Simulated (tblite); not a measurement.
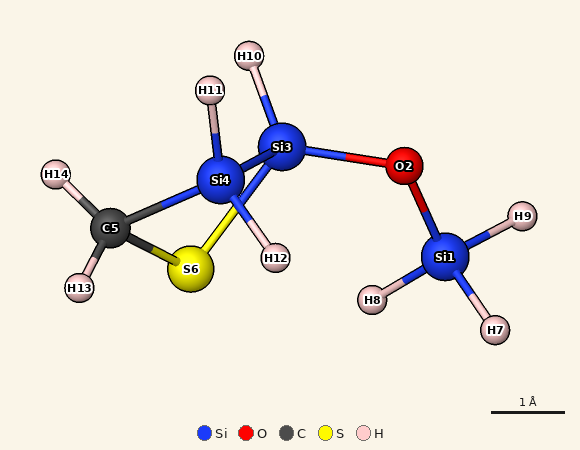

CH$_{8}$OSSi$_{3}$, before the relaxation. A ball-and-stick model, seen at a tilt.

These are results of tblite, GFN2-xTB geometry optimisation, gas phase, not measurements.

```xyz
14

Si   -2.7133   -0.2390    0.1490
O    -1.5978    0.7812    0.8908
Si   -0.1051    0.0508    1.2924
Si    1.4972    1.0377    0.0616
C     2.3626   -0.6056   -0.0442
S     0.6989   -1.3642   -0.0519
H    -3.0821    0.3089   -1.1819
H    -2.3031   -1.6334    0.0753
H    -3.9657   -0.1803    0.9455
H     0.2150   -0.0780    2.7060
H     2.1387    2.0645    0.8544
H     0.9535    1.4083   -1.2292
H     2.8978   -0.6830   -1.0151
H     3.0029   -0.8684    0.8052
```

Q: Predict the outcome.

A: The largest move after the best rigid fit is that of S6, 0.98 Å. By element the largest moves are S 0.98 Å, O 0.75 Å, H 0.59 Å, Si 0.18 Å, C 0.13 Å. Some distances before and after: Si4–S6 2.534 → 2.966 Å, Si1–Si3 2.863 → 3.169 Å, O2–Si3 1.710 → 1.618 Å, Si4–C5 1.860 → 1.929 Å. Bond angles that change, for instance: Si1–O2–Si3 115.0° → 155.0°, Si4–C5–S6 86.8° → 103.4°, O2–Si3–H10 117.3° → 102.3°. Among other motions, torsion angles change about Si1–O2 by about 45°, Si4–C5 by about 30°, C5–S6 by about 30°. After 102 geometry steps the energy has fallen by 156.1 kJ/mol.

History of the run:

```csv
step,"E − E(0), kJ/mol"
0,0.00
1,-38.25
2,-71.94
3,-85.66
4,-99.03
5,-108.58
6,-118.49
7,-123.82
8,-127.05
9,-131.32
10,-135.16
15,-145.04
20,-147.90
25,-151.12
29,-153.43
34,-154.36
39,-154.99
44,-155.31
49,-155.50
54,-155.56
58,-155.58
63,-155.62
68,-155.66
73,-155.70
78,-155.74
83,-155.78
87,-155.83
92,-155.97
97,-156.06
102,-156.07
```

Final geometry:

```xyz
14

Si   -2.8301   -0.3327    0.0415
O    -1.5769    0.0412    1.0105
Si   -0.0184    0.0744    1.4457
Si    1.4694    1.2050    0.0845
C     2.2835   -0.5324   -0.1116
S     1.1192   -1.6559    0.7859
H    -2.7118    0.5277   -1.1356
H    -2.7412   -1.7460   -0.3087
H    -3.9888   -0.0120    0.8671
H    -0.1036    0.0800    2.9016
H     2.4081    2.1595    0.6828
H     1.0600    1.7191   -1.2290
H     2.3693   -0.8965   -1.1325
H     3.2607   -0.6318    0.3557
```

After the run, drawn alike:

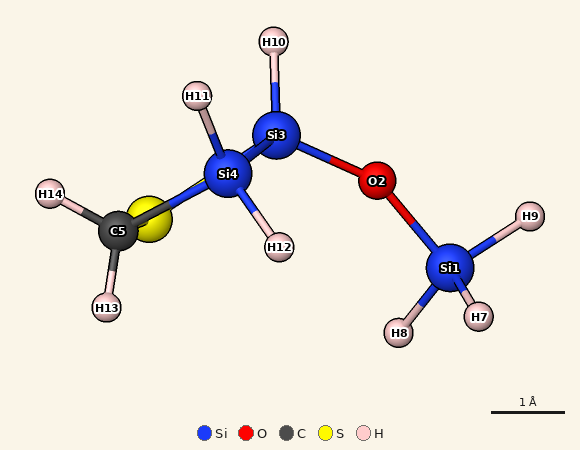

Run time: the GFN2-xTB geometry optimisation behind this (14 atoms in its input) needed 0.82 s on one thread of Arm Neoverse V1, with a peak memory of 0.18 GiB. The host was shared with other jobs.
